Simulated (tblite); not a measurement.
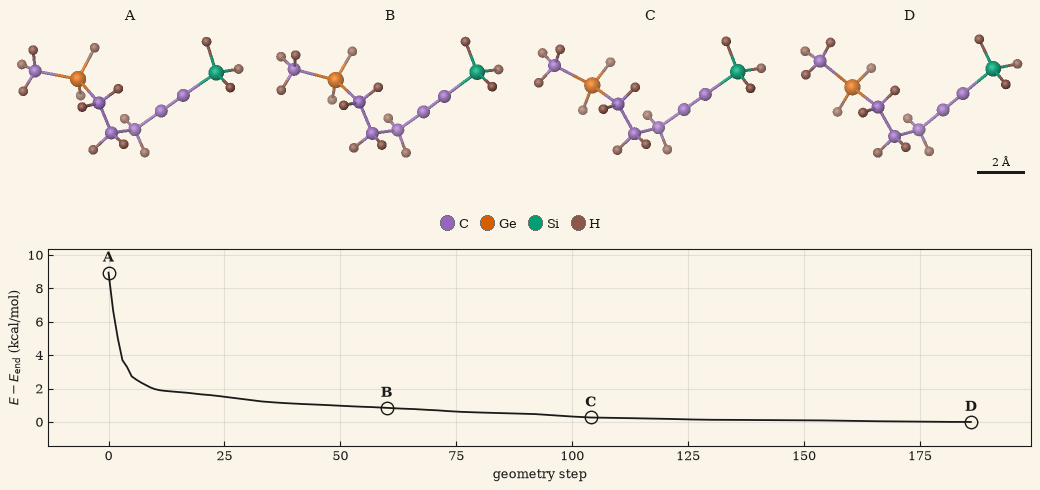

Frames of a relaxation of C$_{6}$H$_{14}$GeSi, marked on the history of the run. A ball-and-stick model, seen face on.

Method: GFN2-xTB geometry optimisation, gas phase in tblite 0.8.0. 

What happens along the run?

Answer. The largest move after the best rigid fit is that of an H atom, 1.38 Å. Largest moves by element: H 1.38 Å, C 0.51 Å, Ge 0.47 Å, Si 0.31 Å. Near-neighbour distances that change, for instance: Ge–H 1.559 → 1.511 Å, C–H 1.131 → 1.086 Å, C–C 1.484 → 1.524 Å, C–Ge 1.933 → 1.969 Å. Among the angles between lasting bonds that change: C–Ge–H 106.8° → 112.3°, C–C–H 114.0° → 109.6°, H–C–H 112.4° → 108.1°. Among other motions, groups turn about C–Ge by about 40°, C–Ge by about 20°. The energy falls by 8.94 kcal/mol in 186 geometry steps. Cost: 1.8 s on 1 thread of Arm Neoverse V1, on a shared host. From step 0 to 60: an H atom moves most (0.55 Å), energy −8.10 kcal/mol. From step 60 to 104: an H atom moves most (0.63 Å), energy −0.57 kcal/mol. From step 104 to 186: an H atom moves most (0.58 Å), energy −0.27 kcal/mol.
